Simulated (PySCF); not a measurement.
## C2H6Cl2OSi: geometry relaxation

The run: geometry relaxation of C2H6Cl2OSi. Method and program: PBE0-D3(BJ)/def2-SVP geometry optimisation, gas phase (PySCF 2.14.0).

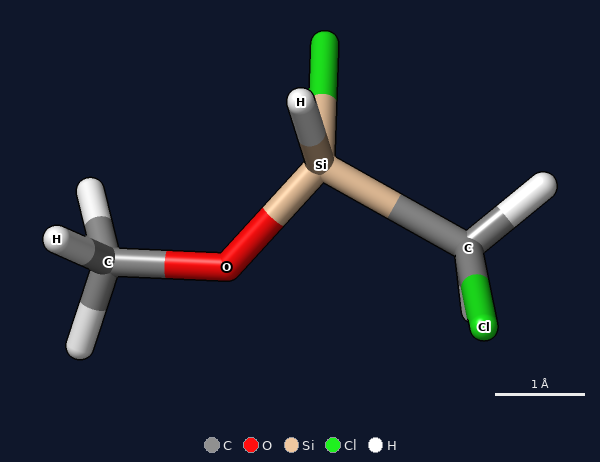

The structure as given in the input (stick view, seen at a tilt). Bond lengths as drawn: Cl–Si 2.01 Å, C–Cl 1.77 Å, C–H 1.07 to 1.12 Å, C–O 1.38 Å, C–Si 1.92 Å, H–Si 1.48 Å and O–Si 1.60 Å.

Input:
```
{"job": {"xc": "PBE0", "basis": "def2-SVP", "d3": "d3bj", "grid": 1, "shake": 0.01, "kind": "geom"}, "charge": 0, "multiplicity": 1}
C     -1.985370    -0.796340    -0.115330
O     -0.631970    -0.544810    -0.239100
Si     0.306760     0.515620     0.507220
Cl    -0.352580     2.396910     0.278210
C      1.978320     0.338010    -0.418670
Cl     2.806180    -1.144420     0.094760
H     -2.302810    -1.383620    -0.967820
H     -2.541100     0.177030    -0.132300
H     -2.225220    -1.296440     0.827860
H      0.467500     0.263900     1.954160
H      1.856070     0.281470    -1.479670
H      2.663910     1.164420    -0.170980
```

The first line tells a small driver script what to run in PySCF; the rest is the geometry in Å.

Hardware: 1 CPU thread, shared host.

Launched with:
```bash
OMP_NUM_THREADS=1 python <driver script> task.json out
```

Log:
```
step   0  E = -1363.93277196  max force = 0.044547
step   1  E = -1363.93863359  max force = 0.009333
step   2  E = -1363.93933455  max force = 0.006242
step   3  E = -1363.93947843  max force = 0.002418
step   4  E = -1363.93952316  max force = 0.000870
step   5  E = -1363.93955179  max force = 0.002039
step   6  E = -1363.93957703  max force = 0.002640
step   7  E = -1363.93960356  max force = 0.002150
step   8  E = -1363.93961948  max force = 0.001059
step   9  E = -1363.93962504  max force = 0.000830
step  10  E = -1363.93962063  max force = 0.001669
step  11  E = -1363.93962119  max force = 0.001277
step  12  E = -1363.93962252  max force = 0.000397
step  13  E = -1363.93962283  max force = 0.000208
step  14  E = -1363.93962383  max force = 0.000228
optimisation converged
```

Trajectory as extended XYZ (Å, eV, eV/Å), 9 of the 15 frames kept, from step=0 to step=14:
```
12
Properties=species:S:1:pos:R:3:forces:R:3 step=0 energy=-37114.50116
C    -1.9854   -0.7963   -0.1153   -0.5716   1.2823   0.1912
O    -0.6320   -0.5448   -0.2391   -0.2526  -0.9415  -0.6489
Si    0.3068    0.5156    0.5072    2.2907  -0.5009   0.0890
Cl   -0.3526    2.3969    0.2782   -0.5514   1.2819  -0.1639
C     1.9783    0.3380   -0.4187   -0.1565   0.5164   1.5585
Cl    2.8062   -1.1444    0.0948    0.0938  -0.4711   0.1644
H    -2.3028   -1.3836   -0.9678   -0.2984  -0.4469  -0.3148
H    -2.5411    0.1770   -0.1323   -0.0007  -0.5291  -0.0205
H    -2.2252   -1.2964    0.8279   -0.0942  -0.3140   0.1756
H     0.4675    0.2639    1.9542   -0.0268  -0.0357   0.1656
H     1.8561    0.2815   -1.4797   -0.2742   0.0817  -1.0609
H     2.6639    1.1644   -0.1710   -0.1582   0.0769  -0.1353
12
Properties=species:S:1:pos:R:3:forces:R:3 step=2 energy=-37114.67974
C    -0.9632    0.8734    0.4223    0.0100   0.0100   0.0209
O     0.4150    1.0977    0.2853    0.0626  -0.0277  -0.0907
Si    1.3425    2.1600    1.1250   -0.1241   0.3210   0.0666
Cl    0.5828    4.0925    0.8578    0.0708  -0.2324   0.0367
C     3.0613    2.1418    0.3933    0.0035  -0.1172  -0.0901
Cl    3.9155    0.6591    0.9216   -0.0076   0.0196  -0.0064
H    -1.2960    0.2345   -0.4085   -0.0050  -0.0022   0.0107
H    -1.5305    1.8192    0.3855   -0.0167  -0.0082  -0.0005
H    -1.1946    0.3589    1.3710   -0.0176   0.0000   0.0046
H     1.3475    1.8853    2.5848   -0.0038   0.0010  -0.0076
H     3.0097    2.1374   -0.7063    0.0112   0.0257   0.0359
H     3.6431    3.0170    0.7129    0.0166   0.0104   0.0198
12
Properties=species:S:1:pos:R:3:forces:R:3 step=4 energy=-37114.68487
C    -0.9509    0.8736    0.4206    0.0034  -0.0020   0.0273
O     0.4231    1.1171    0.2680   -0.0277  -0.0097  -0.0401
Si    1.3353    2.1815    1.1255    0.0292  -0.0160   0.0012
Cl    0.5777    4.0975    0.8713   -0.0086   0.0196   0.0003
C     3.0563    2.1372    0.3930    0.0150   0.0301   0.0447
Cl    3.8783    0.6319    0.9008   -0.0025  -0.0107  -0.0043
H    -1.2831    0.2218   -0.3999   -0.0009  -0.0050  -0.0049
H    -1.5355    1.8090    0.3814   -0.0016  -0.0043  -0.0067
H    -1.1684    0.3640    1.3757   -0.0005   0.0032   0.0024
H     1.3329    1.8925    2.5822   -0.0022   0.0021   0.0035
H     3.0108    2.1565   -0.7049   -0.0089   0.0072  -0.0211
H     3.6566    2.9943    0.7313    0.0054  -0.0144  -0.0024
12
Properties=species:S:1:pos:R:3:forces:R:3 step=5 energy=-37114.68565
C    -0.9480    0.8724    0.4209    0.0005  -0.0149   0.0148
O     0.4223    1.1268    0.2540   -0.0035   0.0327  -0.0138
Si    1.3327    2.1889    1.1197    0.0293  -0.1049   0.0100
Cl    0.5783    4.1042    0.8774   -0.0189   0.0614  -0.0117
C     3.0580    2.1393    0.3966   -0.0052   0.0283   0.0068
Cl    3.8586    0.6164    0.8850   -0.0021  -0.0088  -0.0040
H    -1.2812    0.2101   -0.3912    0.0015  -0.0015   0.0018
H    -1.5424    1.8014    0.3781    0.0011   0.0012  -0.0052
H    -1.1533    0.3691    1.3823    0.0004   0.0045   0.0000
H     1.3233    1.8895    2.5745   -0.0035   0.0031   0.0022
H     3.0166    2.1755   -0.7017    0.0002   0.0047  -0.0037
H     3.6683    2.9832    0.7492    0.0002  -0.0060   0.0028
12
Properties=species:S:1:pos:R:3:forces:R:3 step=7 energy=-37114.68706
C    -0.9411    0.8696    0.4193   -0.0046  -0.0237  -0.0135
O     0.4174    1.1581    0.2127    0.0254   0.0740   0.0301
Si    1.3269    2.1983    1.1088   -0.0027  -0.1106   0.0073
Cl    0.5912    4.1257    0.9029   -0.0052   0.0386  -0.0077
C     3.0605    2.1475    0.4072   -0.0259  -0.0059  -0.0538
Cl    3.8062    0.5740    0.8184    0.0051   0.0036  -0.0017
H    -1.2702    0.1662   -0.3596    0.0047   0.0023   0.0085
H    -1.5643    1.7780    0.3517    0.0027   0.0058  -0.0010
H    -1.1133    0.3992    1.4038   -0.0005   0.0039  -0.0025
H     1.2933    1.8646    2.5561   -0.0023   0.0009  -0.0008
H     3.0336    2.2456   -0.6887    0.0102   0.0010   0.0218
H     3.6930    2.9499    0.8122   -0.0070   0.0102   0.0132
12
Properties=species:S:1:pos:R:3:forces:R:3 step=9 energy=-37114.68764
C    -0.9403    0.8704    0.4087    0.0061  -0.0021  -0.0197
O     0.4086    1.1906    0.1837   -0.0087   0.0142   0.0235
Si    1.3251    2.1910    1.1127   -0.0174   0.0427  -0.0117
Cl    0.6173    4.1386    0.9567    0.0145  -0.0394   0.0141
C     3.0591    2.1550    0.4145    0.0027  -0.0269  -0.0042
Cl    3.7824    0.5502    0.7382    0.0046   0.0112  -0.0047
H    -1.2471    0.1156   -0.3297    0.0000   0.0004  -0.0004
H    -1.5892    1.7555    0.2922    0.0008   0.0000   0.0006
H    -1.0996    0.4502    1.4178   -0.0013   0.0007  -0.0011
H     1.2753    1.8172    2.5495    0.0046  -0.0108  -0.0012
H     3.0437    2.3198   -0.6728   -0.0004  -0.0005   0.0032
H     3.6979    2.9229    0.8733   -0.0056   0.0106   0.0016
12
Properties=species:S:1:pos:R:3:forces:R:3 step=10 energy=-37114.68753
C    -0.9430    0.8726    0.3998    0.0106   0.0111  -0.0114
O     0.4052    1.1991    0.1809   -0.0237  -0.0226   0.0021
Si    1.3264    2.1822    1.1207   -0.0100   0.0858  -0.0094
Cl    0.6266    4.1353    0.9921    0.0128  -0.0495   0.0179
C     3.0578    2.1581    0.4163    0.0177  -0.0222   0.0289
Cl    3.7897    0.5517    0.7105    0.0000   0.0096  -0.0053
H    -1.2361    0.0979   -0.3231   -0.0023  -0.0006  -0.0053
H    -1.5965    1.7501    0.2557   -0.0011  -0.0025   0.0009
H    -1.1101    0.4759    1.4171   -0.0013  -0.0012  -0.0003
H     1.2789    1.7898    2.5525    0.0059  -0.0147  -0.0009
H     3.0414    2.3435   -0.6672   -0.0069   0.0013  -0.0100
H     3.6928    2.9208    0.8896   -0.0017   0.0056  -0.0072
12
Properties=species:S:1:pos:R:3:forces:R:3 step=12 energy=-37114.68758
C    -0.9453    0.8757    0.3893    0.0005   0.0111   0.0003
O     0.4054    1.1987    0.1858   -0.0048  -0.0204  -0.0102
Si    1.3286    2.1746    1.1312    0.0047   0.0166   0.0034
Cl    0.6240    4.1238    1.0280   -0.0028  -0.0004   0.0097
C     3.0570    2.1611    0.4184    0.0083   0.0060   0.0182
Cl    3.8054    0.5617    0.7024   -0.0013  -0.0015  -0.0012
H    -1.2300    0.0951   -0.3308   -0.0017   0.0017  -0.0041
H    -1.5956    1.7529    0.2290   -0.0012  -0.0008   0.0009
H    -1.1275    0.4883    1.4076    0.0002  -0.0020  -0.0020
H     1.2914    1.7657    2.5589    0.0021  -0.0116  -0.0014
H     3.0323    2.3502   -0.6645   -0.0049   0.0005  -0.0064
H     3.6874    2.9290    0.8897    0.0008   0.0008  -0.0072
12
Properties=species:S:1:pos:R:3:forces:R:3 step=14 energy=-37114.68761
C    -0.9448    0.8775    0.3844   -0.0057   0.0055  -0.0005
O     0.4066    1.1987    0.1842    0.0103  -0.0043  -0.0027
Si    1.3290    2.1718    1.1345    0.0006  -0.0117   0.0043
Cl    0.6196    4.1190    1.0434   -0.0036   0.0093   0.0062
C     3.0573    2.1634    0.4209   -0.0028   0.0093  -0.0026
Cl    3.8075    0.5642    0.6998    0.0005  -0.0024  -0.0011
H    -1.2294    0.0982   -0.3372    0.0000   0.0036  -0.0017
H    -1.5938    1.7556    0.2238    0.0000   0.0012   0.0015
H    -1.1300    0.4891    1.4020    0.0006  -0.0019  -0.0028
H     1.2937    1.7537    2.5596    0.0007  -0.0084  -0.0013
H     3.0293    2.3546   -0.6619   -0.0002  -0.0025   0.0017
H     3.6881    2.9312    0.8915   -0.0003   0.0025  -0.0011
```

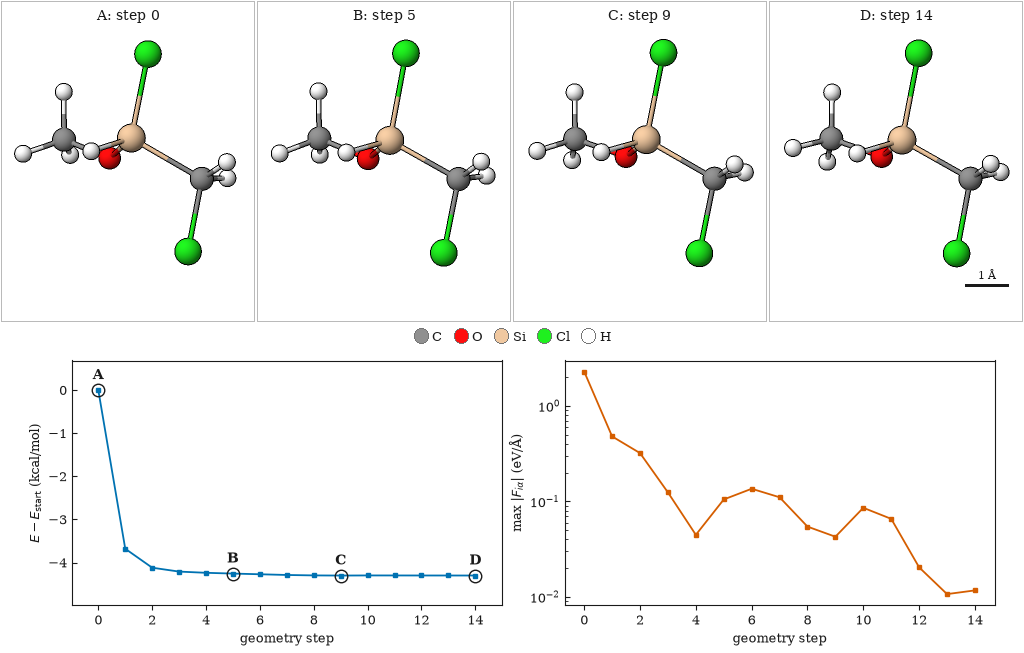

Frames of the relaxation (ball-and-stick view, seen at a tilt) above the curves, on which the letters mark them (steps are counted from 0).

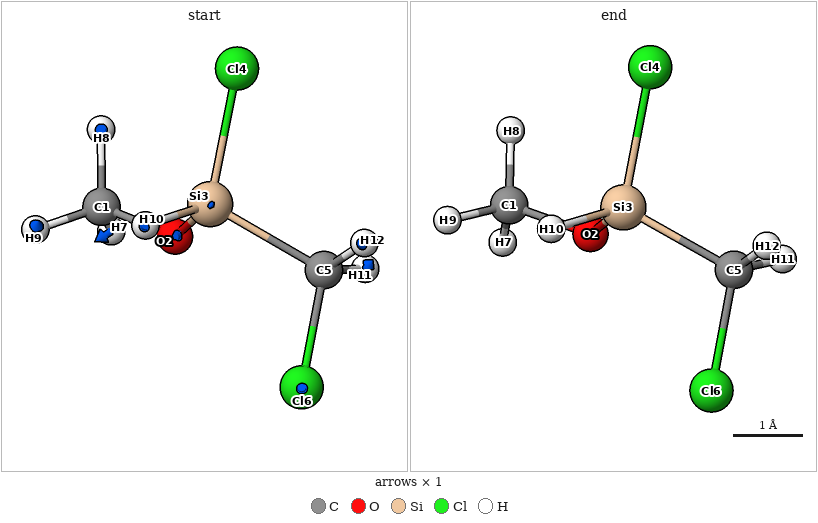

Before (left) and after (right) the relaxation, at one scale (ball-and-stick view, seen at a tilt). The blue arrows give the displacements, at true length. The largest move after the best rigid fit is that of H7, 0.31 Å. By element the largest moves are H 0.31 Å, Cl 0.17 Å, O 0.16 Å, Si 0.09 Å, C 0.07 Å. Among the contacts that change: Si3–Cl4 2.007 → 2.074 Å, Si3–C5 1.919 → 1.870 Å, O2–Si3 1.601 → 1.643 Å, C5–H11 1.070 → 1.100 Å. Among the angles that change: C1–O2–Si3 130.8° → 126.4°, O2–Si3–C5 103.0° → 107.2°, H7–C1–H9 111.5° → 108.2°. The energy falls by 4.30 kcal/mol in 14 geometry steps. The largest force component goes from 2.3 to 0.012 eV/Å. (Atoms are counted from 1 in the order of the input.)

Summary:

```csv
quantity,value
outcome,converged
total energy,−1363.939624 hartree
dipole moment,1.00 D
point group,C1
wall time,98 s
peak memory,0.52 GiB
```

Hardware used: one thread of Arm Neoverse V2. The machine was shared with other jobs.
